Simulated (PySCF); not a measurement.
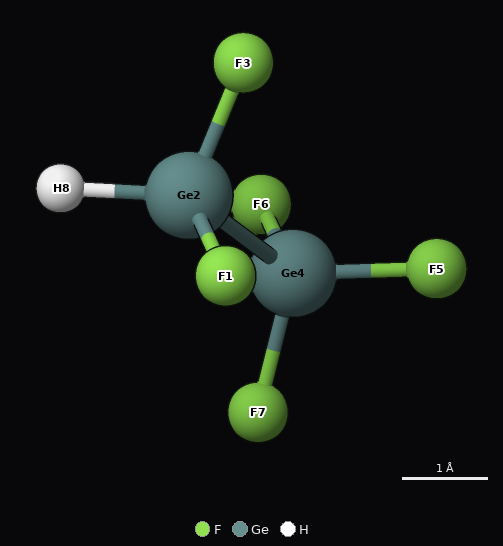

Figure 1. The input geometry (ball-and-stick view, seen at a tilt; atoms are numbered from 1 in the order of the input). Sticks mark near contacts. Bond lengths as drawn: F–Ge 1.72 Å, Ge–Ge 2.43 Å and Ge–H 1.53 Å.

## Ge$_{2}$HF$_{5}$: excited-state calculation

- system: Ge$_{2}$HF$_{5}$, SMILES [F][GeH]([F])[Ge]([F])([F])[F]
- method: TDDFT LC-wPBE/def2-SVPD, vertical, gas phase, core orbitals frozen in the response (PySCF 2.14.0)

The geometry comes from this level: PBE0-D3(BJ)/def2-SVP.

**The input**
```
{"job": {"kind": "uv", "xc": "LC-wPBE", "basis": "def2-SVPD", "ip": true}, "charge": 0, "multiplicity": 1}
F     -1.561338    -1.216826     1.285861
Ge    -1.233915    -0.129273    -0.012066
F     -1.862909     1.398661     0.482229
Ge     1.180194     0.096817    -0.096688
F      1.883688     0.735671     1.330979
F      1.672345     1.115618    -1.391469
F      1.935533    -1.421333    -0.378788
H     -1.958629    -0.598475    -1.272430
```

The first line tells a small driver script what to run in PySCF; the rest is the geometry in Å.

Run on 1 CPU thread, shared host.

Launch command:
```bash
OMP_NUM_THREADS=1 python <driver script> task.json out
```

**Log**
```
coarse grid: 43808 points
cycle   1  E = -4652.0249478418  dE = -8.002e-01  |g| = 1.344e+00  |ddm| = 3.761e+00
cycle   2  E = -4651.9249717566  dE =  9.998e-02  |g| = 1.705e+00  |ddm| = 3.311e+00
cycle   3  E = -4652.3374066766  dE = -4.124e-01  |g| = 6.892e-02  |ddm| = 1.502e+00
cycle   4  E = -4652.3384032766  dE = -9.966e-04  |g| = 3.464e-02  |ddm| = 1.264e-01
cycle   5  E = -4652.3386166907  dE = -2.134e-04  |g| = 1.190e-02  |ddm| = 5.181e-02
cycle   6  E = -4652.3386490747  dE = -3.238e-05  |g| = 3.502e-03  |ddm| = 2.178e-02
cycle   7  E = -4652.3386518125  dE = -2.738e-06  |g| = 1.399e-03  |ddm| = 5.753e-03
final grid: 89472 points
cycle   8  E = -4652.3380016115  dE = -3.191e-06  |g| = 1.470e-03  |ddm| = 3.433e-03
cycle   9  E = -4652.3380002230  dE =  1.389e-06  |g| = 1.656e-03  |ddm| = 2.227e-03
cycle  10  E = -4652.3380019659  dE = -1.743e-06  |g| = 1.106e-04  |ddm| = 1.036e-03
cycle  11  E = -4652.3380019705  dE = -4.608e-09  |g| = 6.145e-05  |ddm| = 2.528e-04
cycle  12  E = -4652.3380019720  dE = -1.497e-09  |g| = 1.031e-05  |ddm| = 1.981e-04
cycle  13  E = -4652.3380019720  dE = -4.184e-11  |g| = 5.406e-06  |ddm| = 2.537e-05
```

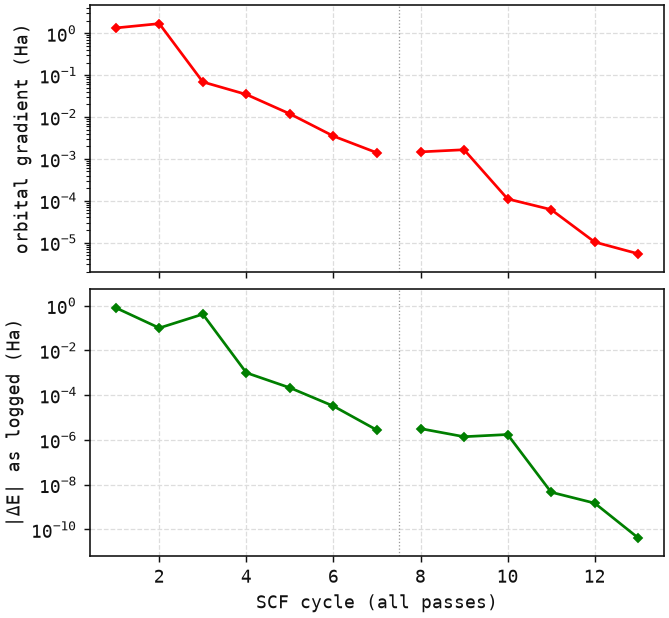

Figure 2. Convergence of the self-consistent field: orbital gradient and size of the energy change against the SCF cycle. The dotted line marks the change from a coarse to the final integration grid. The first 7 cycles use a coarse grid, the final grid takes over at cycle 8, and the field converges after 13 cycles in all.

```
converged SCF energy = -4652.3380019720

Static polarisability (au): isotropic 55.242, principal 50.681 51.032 64.013

Singlet excitations
state   eV       nm        f      main configurations
  1   7.5475    164.3   0.02361   H->L+1 0.94
  2   7.7539    159.9   0.05036   H->L+2 0.68, H->L 0.26
  3   8.2866    149.6   0.69642   H->L 0.69, H->L+2 0.26
  4   9.5349    130.0   0.01680   H-1->L+1 0.55, H-3->L+2 0.25
  5   9.6333    128.7   0.00180   H-2->L 0.62, H-2->L+2 0.13
  6   9.6876    128.0   0.05834   H-1->L+2 0.48, H-4->L 0.16
  7   9.8567    125.8   0.05379   H-3->L+1 0.33, H-4->L 0.16, H-1->L+2 0.12
  8   9.9161    125.0   0.00304   H-4->L 0.14, H-5->L+2 0.13, H-5->L 0.12
  9   9.9402    124.7   0.02595   H-3->L+1 0.27, H-5->L 0.15, H-1->L+2 0.10
 10  10.0856    122.9   0.00103   H-6->L+2 0.29, H-7->L 0.15

Triplet excitations (Tamm-Dancoff, eV): 6.5182 6.6396 6.8569 8.6574
Vertical ionisation energy (delta-SCF) = 12.7761 eV
```

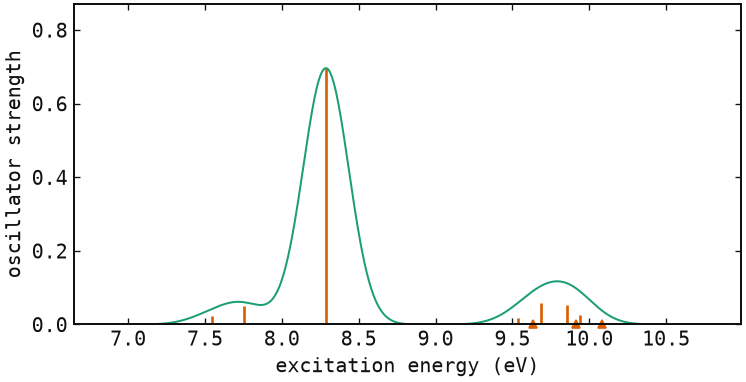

Figure 3. Computed excitations as sticks (degenerate states added up, dark ones marked on the axis), with a Gaussian envelope of 0.35 eV full width at half maximum, scaled to the tallest. Of the 10 states the lowest lies at 7.55 eV (f = 0.024); the strongest line is at 8.29 eV, or 150 nm (f = 0.696).

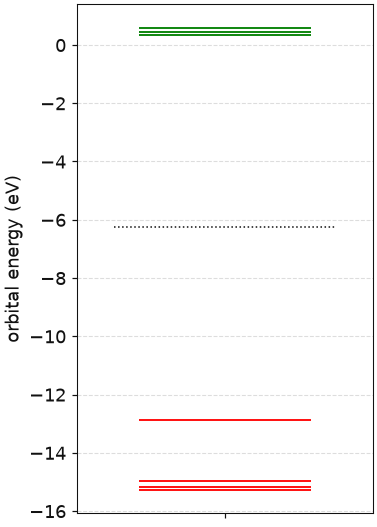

Figure 4. Orbital energies near the frontier; the dotted line parts filled from empty levels, and levels within 0.02 eV of each other stand side by side. Highest filled −12.86 eV, lowest empty 0.35 eV, 13.21 eV apart.

**Results in brief**

| quantity | value |
| --- | --- |
| outcome | converged |
| total energy | −4652.338002 hartree |
| HOMO | −12.86 eV |
| LUMO | 0.35 eV |
| dipole moment | 2.94 D |
| mean polarisability | 55.24 a.u. |
| vertical ionisation energy | 12.78 eV |
| lowest singlet excitation | 7.55 eV |
| wall time | 1.7 min |
| peak memory | 0.92 GiB |

Spin–orbit coupling is left out, which matters for the heavy atoms.

Hardware used: one thread of Arm Neoverse V1. The machine was shared with other jobs.
